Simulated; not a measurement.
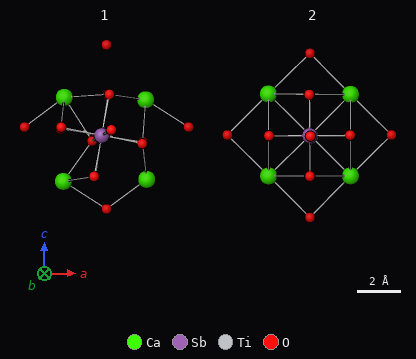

Two geometries of a defect cell of composition Ca₈Sb₂Ti₆O₂₄, drawn at one scale. One is the start of a relaxation, the other its converged end. A ball-and-stick model of the atoms within 4.2 Å of the atom that moves most (axes of the cell of the calculation), seen along the b axis.

Level of theory: DFT, PBEsol, PAW, plane waves. Set-up: plane-wave cutoff 420 eV; k-point mesh 1 × 1 × 1; mesh shifted by (0.25, 0.25, 0.25); collinear spin; atoms relaxed in a fixed cell; force threshold 0.03 eV/Å; at most 80 steps.

**Which one is relaxed?**

Structure 1 is the relaxed one. Over 10 geometry steps the energy falls by 4.226 eV per cell of the calculation. Largest force component: 2 eV/Å at the start, 0.026 eV/Å at the end. The largest moves, 0.54 Å, are those of O atoms. Largest moves by element: O 0.54 Å, Ca 0.32 Å, Ti 0.07 Å, Sb 0.04 Å. The lattice vectors keep their values. Among the contacts that change: Ca–O 2.668 → 3.371 Å, Ca–O 2.694 → 3.368 Å, Ca–O 2.720 → 3.285 Å, Ca–O 2.691 → 3.161 Å. Among the angles between lasting bonds that change: Sb–O–Ti 178.6° → 149.8°, Ca–O–Ca 89.0° → 112.0°, Ca–O–Ti 89.3° → 104.7°.

Limits of the set-up: the periodic images lie only 7.7 Å apart, so the values are limited by the cell's size.

Cost: the PBEsol relaxation behind this (40 atoms in its input) needed 2.1 min on 7 threads of Arm Neoverse V2. The command was `dft run in.yaml --threads 7 --pin off --max-ram 13300MiB --runs-dir r --events-out ev --progress --plain`. The host was shared with other jobs. The program was a development build.
